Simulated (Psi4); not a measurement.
**PBE/def2-TZVPD (density fitting, sweep point 7) run of SiNH4O− (SMILES N[SiH-]O)**

What is the vertical ionisation energy of SiNH4O− at PBE/def2-TZVPD (density fitting, sweep point 7)? 

The calculation is run with Psi4 1.11.

4 further runs of the same task are left out: 4 set aside as unsound or not needed.

### Step 1. The structure to begin with

SiNH4O−: 7 atoms, total charge -1, spin state singlet. SMILES: `N[SiH-]O`. Geometry: relaxed at GFN2-xTB. This is one conformer, not always the lowest.

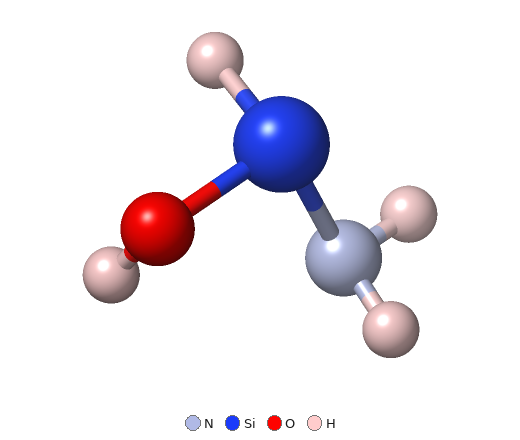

The structure, seen from a chosen angle (nitrogen light blue, silicon blue, oxygen red, hydrogen pink).

### Step 2. The energy at PBE/def2-TZVPD (density fitting, sweep point 7)

h4nosi.in reads:

```
memory 1.6 GB

molecule {
  -1 1
  N     -0.940250     0.080330    -0.489950
  Si     0.408150     0.625000     0.628660
  O      1.725490    -0.181570    -0.074880
  H     -0.881470     0.565790    -1.381210
  H     -1.837290     0.339730    -0.090590
  H      0.007340    -0.353090     1.768080
  H      1.518040    -1.076200    -0.360110
  symmetry c1
}

set basis def2-TZVPD
set puream true
set scf_type df
set dft_radial_points 150
set dft_spherical_points 974

energy("pbe")
print_variables()
```

On the command line:

```bash
$ psi4 -i h4nosi.in -o h4nosi.out -n 1
```

h4nosi.out:

```text
[...]
  Running in c1 symmetry.
[...]
  Nuclear repulsion =  108.376372008166953
[...]
  Multiplicity = 1
[...]
  Nalpha       = 17
  Nbeta        = 17
[...]
    Number of basis functions: 156
[...]
   @DF-RKS iter   1:  -420.98616415361852    8.89379e-02   8.35677e-03 ADIIS/DIIS
[...]
   @DF-RKS iter  11:  -421.69765592923295   -2.46656e-08   1.68816e-07 DIIS
[...]
    Orbital Energies [Eh]
    ---------------------
    Doubly Occupied:
       1A    -65.180856     2A    -18.544943     3A    -13.770768
       4A     -4.822420     5A     -3.234585     6A     -3.233369
       7A     -3.229601     8A     -0.705167     9A     -0.571799
      10A     -0.278156    11A     -0.240089    12A     -0.208787
      13A     -0.118827    14A     -0.100028    15A     -0.065912
      16A     -0.050550    17A      0.057062
[...]
  @DF-RKS Final Energy:  -421.69765592923295
   => Energetics <=
    Nuclear Repulsion Energy =            108.3763720081669533
    One-Electron Energy =                -804.6588234024773101
    Two-Electron Energy =                 312.4067820251916032
    DFT Exchange-Correlation Energy =     -37.8219865601142047
    Empirical Dispersion Energy =           0.0000000000000000
    VV10 Nonlocal Energy =                  0.0000000000000000
    Total Energy =                       -421.6976559292329512
[...]
 Multipole Moments:
 ------------------------------------------------------------------------------------
     Multipole            Electronic (a.u.)      Nuclear  (a.u.)        Total (a.u.)
 ------------------------------------------------------------------------------------
 L = 1.  Multiply by 2.5417464519 to convert [e a0] to [Debye]
 Dipole X            :          2.1021765           -2.5989123           -0.4967358
 Dipole Y            :          0.6177827           -1.4022256           -0.7844429
 Dipole Z            :         -0.2479157           -0.6211001           -0.8690158
 Magnitude           :                                                    1.2717254
[...]
```

Wall time 41 s (1 thread of Intel Xeon 6975P-C (Granite Rapids), shared host); peak memory 1.3 GiB.

### Step 3. Doublet neutral SiNH4O, same level

input.in reads:

```
memory 1600 mb

molecule {
  0 2
  N     -0.940250     0.080330    -0.489950
  Si     0.408150     0.625000     0.628660
  O      1.725490    -0.181570    -0.074880
  H     -0.881470     0.565790    -1.381210
  H     -1.837290     0.339730    -0.090590
  H      0.007340    -0.353090     1.768080
  H      1.518040    -1.076200    -0.360110
  units angstrom
  symmetry c1
}

set basis def2-TZVPD
set reference uks
set puream true
set scf_type df
set dft_radial_points 150
set dft_spherical_points 974
set maxiter 100

energy("pbe")
```

On the command line:

```bash
$ psi4 -i input.in -o input.out -n 1
```

input.out:

```text
[...]
  Running in c1 symmetry.
[...]
  Nuclear repulsion =  108.376372008166953
[...]
  Multiplicity = 2
[...]
  Nalpha       = 17
  Nbeta        = 16
[...]
    Number of basis functions: 156
[...]
   @DF-UKS iter   1:  -421.07264075436649    2.46135e-03   7.87674e-03 DIIS/ADIIS
[...]
   @DF-UKS iter  11:  -421.65678238676207   -1.88326e-08   2.68561e-07 DIIS
[...]
   @S^2 Observed:                7.527040551E-01
[...]
    Orbital Energies [Eh]
    ---------------------
    Alpha Occupied:
       1A    -65.437119     2A    -18.745353     3A    -13.987519
       4A     -5.076620     5A     -3.488578     6A     -3.487106
       7A     -3.486078     8A     -0.905395     9A     -0.782988
      10A     -0.492524    11A     -0.444316    12A     -0.418408
      13A     -0.331459    14A     -0.305127    15A     -0.279969
      16A     -0.259832    17A     -0.196138
    Alpha Virtual:
      18A     -0.031047    19A     -0.029674    20A      0.008212
      21A      0.022157    22A      0.033738    23A      0.048384
      24A      0.068955    25A      0.072785    26A      0.079569
[...]
  @DF-UKS Final Energy:  -421.65678238676207
   => Energetics <=
    Nuclear Repulsion Energy =            108.3763720081669533
    One-Electron Energy =                -797.3560078234227149
    Two-Electron Energy =                 304.9244551319146694
    DFT Exchange-Correlation Energy =     -37.6016017034210250
    Empirical Dispersion Energy =           0.0000000000000000
    VV10 Nonlocal Energy =                  0.0000000000000000
    Total Energy =                       -421.6567823867620746
[...]
 Multipole Moments:
 ------------------------------------------------------------------------------------
     Multipole            Electronic (a.u.)      Nuclear  (a.u.)        Total (a.u.)
 ------------------------------------------------------------------------------------
 L = 1.  Multiply by 2.5417464519 to convert [e a0] to [Debye]
 Dipole X            :          1.9248860           -2.5989123           -0.6740264
 Dipole Y            :          1.5722311           -1.4022256            0.1700055
 Dipole Z            :          0.4091035           -0.6211001           -0.2119966
 Magnitude           :                                                    0.7267434
[...]
```

Wall time 62 s (1 thread of Intel Xeon 6975P-C (Granite Rapids), shared host); peak memory 1.3 GiB.

### Step 4. Summary of results

Level: PBE/def2-TZVPD (density fitting, sweep point 7).

| quantity | value |
| --- | --- |
| singlet SiNH4O−: total energy | -421.69766 Eh |
| singlet SiNH4O−: HOMO energy | 1.55 eV |
| singlet SiNH4O−: LUMO energy | 3.45 eV |
| singlet SiNH4O−: HOMO–LUMO gap (to an unbound level, set by the basis) | 1.90 eV |
| doublet neutral SiNH4O: total energy | -421.65678 Eh |
| doublet neutral SiNH4O: dipole moment | 1.85 D |
| doublet neutral SiNH4O: HOMO energy (highest over α and β) | -5.34 eV |
| doublet neutral SiNH4O: LUMO energy (lowest over α and β) | -3.84 eV |
| doublet neutral SiNH4O: ⟨S²⟩ | 0.753 |
| vertical detachment energy (to the doublet neutral) | 1.112 eV |

In words: Removing an electron at fixed nuclei costs 1.11 eV (107 kJ/mol). The negative HOMO energy of the first species, -1.55 eV, lies 2.66 eV below that difference. The HOMO (singlet SiNH4O−) lies at positive energy, 1.55 eV, as semi-local functionals often give for anions; only total energies tell whether the electron is bound.
